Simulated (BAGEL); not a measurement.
# RI-MP2/6-31G(d) (density fitting with qzvpp-jkfit, spherical functions) run of CH5ClGe (SMILES [CH3][GeH2][Cl])

What is the energy change on altering one bond length of CH5ClGe at RI-MP2/6-31G* (density fitting with qzvpp-jkfit, spherical functions)? 

The results are computed with BAGEL 1.2.2.

4 further runs of the same task are left out: 1 that didn't finish, 3 set aside as unsound or not needed.

### Step 1. The system as given

The species is CH5ClGe (8 atoms), meant as a singlet with charge 0. As SMILES, `[CH3][GeH2][Cl]`. The coordinates come from a PBE0-D4/def2-TZVP relaxation.

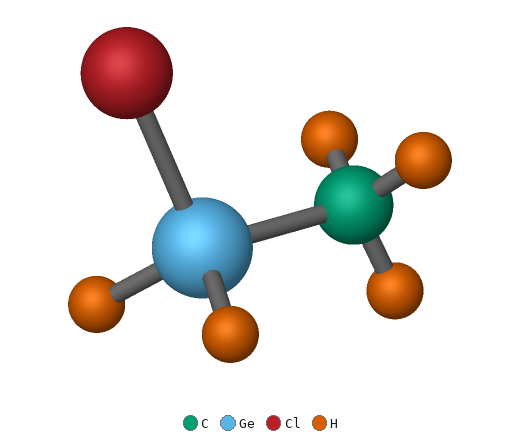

The structure, seen from a chosen angle (carbon teal, germanium blue, chlorine red, hydrogen orange).

### Step 2. A single-point energy at RI-MP2/6-31G(d) (density fitting with qzvpp-jkfit, spherical functions)

Contents of input.json:

```json
{ "bagel" : [

{
  "title" : "molecule",
  "basis" : "6-31gs.json",
  "df_basis" : "qzvpp-jkfit",
  "angstrom" : "true",
  "geometry" : [
    { "atom" : "C", "xyz" : [      -0.555000,       0.817400,      -0.373800 ] },
    { "atom" : "Ge", "xyz" : [       0.403000,      -0.782100,       0.161800 ] },
    { "atom" : "Cl", "xyz" : [       1.611700,      -0.270600,       1.883000 ] },
    { "atom" : "H", "xyz" : [       0.153800,       1.604500,      -0.630700 ] },
    { "atom" : "H", "xyz" : [      -1.187600,       1.161200,       0.444500 ] },
    { "atom" : "H", "xyz" : [      -1.180600,       0.603500,      -1.242400 ] },
    { "atom" : "H", "xyz" : [       1.379600,      -1.278900,      -0.914600 ] },
    { "atom" : "H", "xyz" : [      -0.532600,      -1.912100,       0.616400 ] }
  ]
},

{ "title" : "hf" },

{ "title" : "mp2", "ncore" : 15 }

]}
```

The basis set 6-31G* is read from a file made from the Basis Set Exchange's data (not shown).

Run with:

```sh
$ BAGEL_NUM_THREADS=1 BAGEL input.json > input.out
```

The log of the run:

```text
* using 1 threads per process

  ===============================================================
  ===============================================================

  *** Geometry ***

  { "atom" : "C", "xyz" : [     -1.048798,      1.544662,     -0.706380 ] },
  { "atom" : "Ge", "xyz" : [      0.761560,     -1.477955,      0.305758 ] },
  { "atom" : "Cl", "xyz" : [      3.045672,     -0.511360,      3.558354 ] },
  { "atom" : "H", "xyz" : [      0.290640,      3.032066,     -1.191850 ] },
  { "atom" : "H", "xyz" : [     -2.244239,      2.194350,      0.839983 ] },
  { "atom" : "H", "xyz" : [     -2.231011,      1.140450,     -2.347796 ] },
  { "atom" : "H", "xyz" : [      2.607066,     -2.416771,     -1.728344 ] },
  { "atom" : "H", "xyz" : [     -1.006468,     -3.613345,      1.164827 ] },

  Number of auxiliary basis functions:      559

  Since a DF basis is specified, we compute 2- and 3-index integrals:
    o Being stored without compression. Storage requirement is 0.024 GB

  Number of basis functions:       74
  Number of electrons      :       60

    * METHOD: MOLECULE                             0.45

  *** RHF ***

  === Nuclear Repulsion ===
   270.1214696074

      * DIIS with orbital gradients will be used.

  === RHF iteration (6-31gs.json) ===
      0      -2575.30194227          0.01093572           0.09
      1      -2575.36692422          0.00445792           0.08
      2      -2575.37660911          0.00116599           0.11
      3      -2575.37735195          0.00034361           0.11
      4      -2575.37739437          0.00005298           0.09
      5      -2575.37739704          0.00001519           0.09
      6      -2575.37739724          0.00000569           0.09
      7      -2575.37739728          0.00000120           0.10
      8      -2575.37739728          0.00000024           0.10
      9      -2575.37739728          0.00000011           0.10
     10      -2575.37739728          0.00000003           0.10
     11      -2575.37739728          0.00000001           0.10
    * SCF iteration converged.

    * Permanent dipole moment:
           (    0.730051,    -0.010843,     0.907091) a.u.

    * METHOD: HF                                   1.50

  *** RHF ***

  === Nuclear Repulsion ===
   270.1214696074

      * DIIS with orbital gradients will be used.

  === RHF iteration (6-31gs.json) ===
      0      -2575.37739728          0.00000000           0.11
    * SCF iteration converged.

    * Permanent dipole moment:
           (    0.730050,    -0.010843,     0.907091) a.u.

  === DF-MP2 calculation ===

    * freezing 15 orbitals
    * 3-index integral transformation done
    * assembly done

      MP2 correlation energy:   -0.5030122312      0.04

      MP2 total energy:       -2575.8804095129

    * METHOD: MP2                                  0.30

  ===============================================================
```

Run time: 2.6 s. Hardware: 1 thread of Intel Xeon 6975P-C (Granite Rapids), shared host; peak memory 0.13 GiB.

### Step 3. The distorted shape, same level

Contents of input.json:

```json
{ "bagel": [

{
  "title": "molecule",
  "basis": "6-31gs.json",
  "df_basis": "qzvpp-jkfit",
  "angstrom": true,
  "geometry": [
    { "atom": "C", "xyz": [      -0.917628,       0.663942,      -0.890186 ] },
    { "atom": "Ge", "xyz": [       0.040372,      -0.935558,      -0.354586 ] },
    { "atom": "Cl", "xyz": [       1.611700,      -0.270600,       1.883000 ] },
    { "atom": "H", "xyz": [      -0.208828,       1.451042,      -1.147086 ] },
    { "atom": "H", "xyz": [      -1.550228,       1.007742,      -0.071886 ] },
    { "atom": "H", "xyz": [      -1.543228,       0.450042,      -1.758786 ] },
    { "atom": "H", "xyz": [       1.016972,      -1.432358,      -1.430986 ] },
    { "atom": "H", "xyz": [      -0.895228,      -2.065558,       0.100014 ] }
  ]
},

{ "title": "hf" },

{ "title": "mp2", "ncore": 15 }

]}
```

The basis set 6-31G* is read from a file made from the Basis Set Exchange's data (not shown).

Run with:

```sh
$ BAGEL_NUM_THREADS=1 BAGEL input.json > input.out
```

The log of the run:

```text
* using 1 threads per process

  ===============================================================
  ===============================================================

  *** Geometry ***

  { "atom" : "C", "xyz" : [     -1.734066,      1.254669,     -1.682208 ] },
  { "atom" : "Ge", "xyz" : [      0.076292,     -1.767948,     -0.670070 ] },
  { "atom" : "Cl", "xyz" : [      3.045672,     -0.511360,      3.558354 ] },
  { "atom" : "H", "xyz" : [     -0.394628,      2.742072,     -2.167678 ] },
  { "atom" : "H", "xyz" : [     -2.929506,      1.904356,     -0.135845 ] },
  { "atom" : "H", "xyz" : [     -2.916278,      0.850456,     -3.323624 ] },
  { "atom" : "H", "xyz" : [      1.921799,     -2.706764,     -2.704172 ] },
  { "atom" : "H", "xyz" : [     -1.691736,     -3.903339,      0.188999 ] },

  Number of auxiliary basis functions:      559

  Since a DF basis is specified, we compute 2- and 3-index integrals:
    o Being stored without compression. Storage requirement is 0.024 GB

  Number of basis functions:       74
  Number of electrons      :       60

    * METHOD: MOLECULE                             0.34

  *** RHF ***

  === Nuclear Repulsion ===
   235.2259610502

      * DIIS with orbital gradients will be used.

  === RHF iteration (6-31gs.json) ===
      0      -2575.21691849          0.01167623           0.08
      1      -2575.30522698          0.00514727           0.07
      2      -2575.32228025          0.00129606           0.07
      3      -2575.32334105          0.00042192           0.07
      4      -2575.32341887          0.00007309           0.07
      5      -2575.32342801          0.00001743           0.11
      6      -2575.32342873          0.00000497           0.10
      7      -2575.32342879          0.00000125           0.09
      8      -2575.32342879          0.00000038           0.09
      9      -2575.32342879          0.00000012           0.07
     10      -2575.32342879          0.00000005           0.07
     11      -2575.32342879          0.00000002           0.07
     12      -2575.32342879          0.00000001           0.07
    * SCF iteration converged.

    * Permanent dipole moment:
           (    1.577215,     0.248135,     2.072340) a.u.

    * METHOD: HF                                   1.25

  *** RHF ***

  === Nuclear Repulsion ===
   235.2259610502

      * DIIS with orbital gradients will be used.

  === RHF iteration (6-31gs.json) ===
      0      -2575.32342879          0.00000000           0.11
    * SCF iteration converged.

    * Permanent dipole moment:
           (    1.577214,     0.248135,     2.072339) a.u.

  === DF-MP2 calculation ===

    * freezing 15 orbitals
    * 3-index integral transformation done
    * assembly done

      MP2 correlation energy:   -0.5014181463      0.05

      MP2 total energy:       -2575.8248469406

    * METHOD: MP2                                  0.28

  ===============================================================
```

It took 2.3 s on 1 thread of Intel Xeon 6975P-C (Granite Rapids), shared host; peak memory 0.13 GiB.

### Step 4. What came out

At RI-MP2/6-31G* (density fitting with qzvpp-jkfit, spherical functions), 15 core orbitals frozen:

| quantity | value |
| --- | --- |
| first shape: total energy | -2575.88041 Eh |
| first shape: correlation energy (15 core orbitals frozen) | -503.0 mEh |
| distorted shape: total energy | -2575.82485 Eh |
| distorted shape: correlation energy (15 core orbitals frozen) | -501.4 mEh |
| energy change with the Ge2–Cl3 bond stretched from 2.165 to 2.814 Å | 1.512 eV |

What this shows: With the Ge2–Cl3 bond stretched from 2.165 to 2.814 Å the energy rises by 1.51 eV (35 kcal/mol). The first shape isn't relaxed at this level, so the change isn't measured from a minimum.
